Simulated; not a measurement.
# Single-point calculation, with input and output: GaH2ClO (charge +1)

System: GaH2ClO, charge +1, multiplicity 2.
Method: revPBE/def2-SVPD, UKS.

The geometry is that of the parent species in another charge or spin state. The geometry comes from this level: PBE0-D4/def2-TZVP.

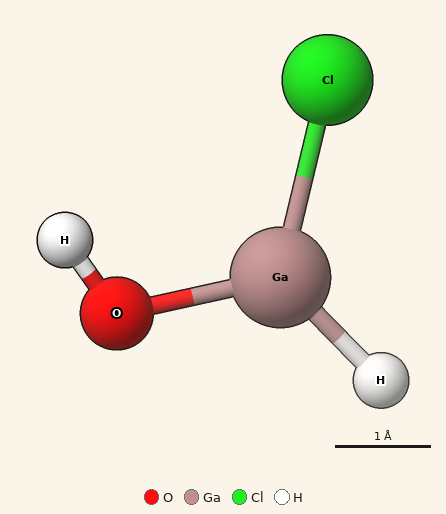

Figure 1. The input geometry (ball-and-stick view, seen on its broad side). Sticks mark near contacts. Bond lengths as drawn: Cl–Ga 2.14 Å, Ga–H 1.54 Å, Ga–O 1.77 Å and H–O 0.96 Å.

## Summary

- outcome: converged
- total energy: −2460.474621 hartree
- basis functions: 104
- ⟨S²⟩: 0.754
- SCF solution under orbital rotations: stable
- HOMO (either spin): −14.29 eV
- LUMO (either spin): −14.20 eV
- hardware: 1 thread of Arm Neoverse V2, 24 GiB of memory available, shared host
- wall time: 48 s
- peak memory: 0.35 GiB

## The input
```yaml
crystal:
  periodic: [false, false, false]
  atoms:
    - {symbol: O, position_ang: [-1.152400, 0.516000, -0.496900]}
    - {symbol: Ga, position_ang: [0.470000, 0.208100, 0.146200]}
    - {symbol: Cl, position_ang: [0.927500, -1.856600, 0.504600]}
    - {symbol: H, position_ang: [-1.672300, -0.281800, -0.622300]}
    - {symbol: H, position_ang: [1.477200, 1.340600, 0.426900]}
basis:
  gaussian:
    orbitals: def2-SVPD
total_charge: 1
magnetization:
  spin_polarized: true
  initial_magnetization: 1
hamiltonian:
  xc: {name: revPBE}
accuracy: high
output: {orbitals: {seedname: orbitals}}
```

Command:
```bash
dft run job.yaml --threads 1 --pin off --max-ram 2610MiB --events-out events.jsonl --progress --plain --runs-dir runs
```

## Log
```
Functional definition: revPBE
  name "revPBE"
  parameter kappa = 1.245
  parameter beta = 0.06672455060314922
  exchange = pbe_x(kappa = kappa, mu = beta*pi^2/3)
  correlation = pbe_c(beta = beta)
1965 factors; integrals over basis functions are off by at most 4.1e-9 eV
mean field evaluation 1: about -66933.2706 eV, gradient 7.1e1 eV
mean field evaluation 2: about -66734.3515 eV, gradient 1.5e2 eV
mean field evaluation 4: about -66943.4876 eV, gradient 3.6e1 eV
mean field evaluation 8: about -66950.2959 eV, gradient 1.9e1 eV
mean field evaluation 16: about -66952.8954 eV, gradient 6.1e-3 eV
mean field evaluation 32: about -66952.4726 eV, gradient 8.3e0 eV
mean field evaluation 64: about -66952.8233 eV, gradient 3.9e0 eV
mean field evaluation 96: about -66952.4039 eV, gradient 4.0e0 eV
mean field -66952.92524572 eV, -2460.4746204574 hartree, gradient 4.7e-8 eV, S^2 0.753710; 16 other end points of the search recorded, 0 dependent functions left out
reference -66952.92525099 eV, -2460.4746206512 hartree; 29, 28 occupied and 75, 76 virtual orbitals, 1965 factors
Total energy: -66952.92525099 eV, -2460.4746206512 hartree
```
